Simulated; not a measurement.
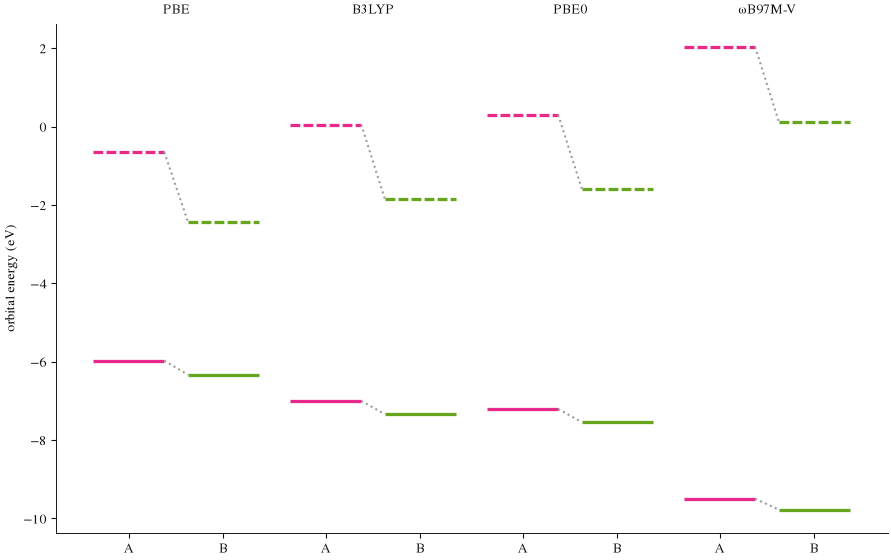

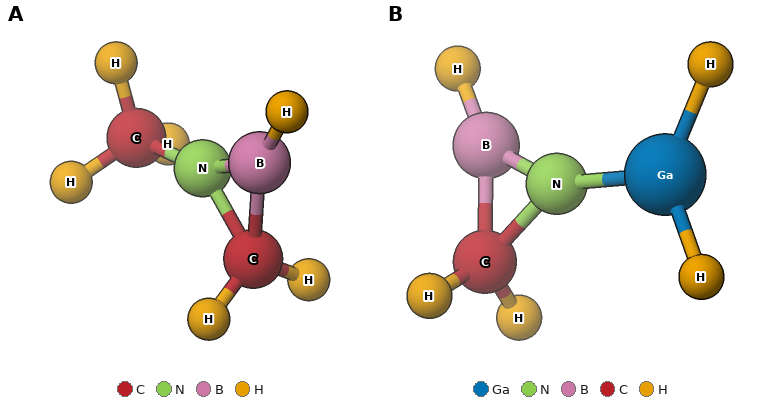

One change: A, C₂H₆BN (SMILES CN1BC1), becomes B, CH₅BGaN (SMILES [GaH2][N]1BC1). CH₃ on N is replaced by GaH₂. HOMO (solid) and LUMO (dashed) computed in def2-TZVPP at PBE0-D4/def2-TZVP geometries, both minima by their frequencies, gas phase. Empty levels above zero depend strongly on the basis.

What does the change do to HOMO and LUMO?

Answer. PBE: the HOMO falls by 0.36 eV, the LUMO falls by 1.77 eV, and the separation goes from 5.32 to 3.91 eV. B3LYP: the HOMO falls by 0.34 eV, the LUMO falls by 1.90 eV, and the separation goes from 7.05 to 5.49 eV. PBE0: the HOMO falls by 0.34 eV, the LUMO falls by 1.89 eV, and the separation goes from 7.50 to 5.95 eV. ωB97M-V: the HOMO falls by 0.28 eV, the LUMO falls by 1.91 eV, and the separation goes from 11.53 to 9.90 eV.

Do the functionals agree on the effect?

Answer. They agree on the direction for both levels; the HOMO shift lies between −0.36 and −0.28 eV and the LUMO shift between −1.91 and −1.77 eV, while the separations themselves differ by up to 6.2 eV between functionals.
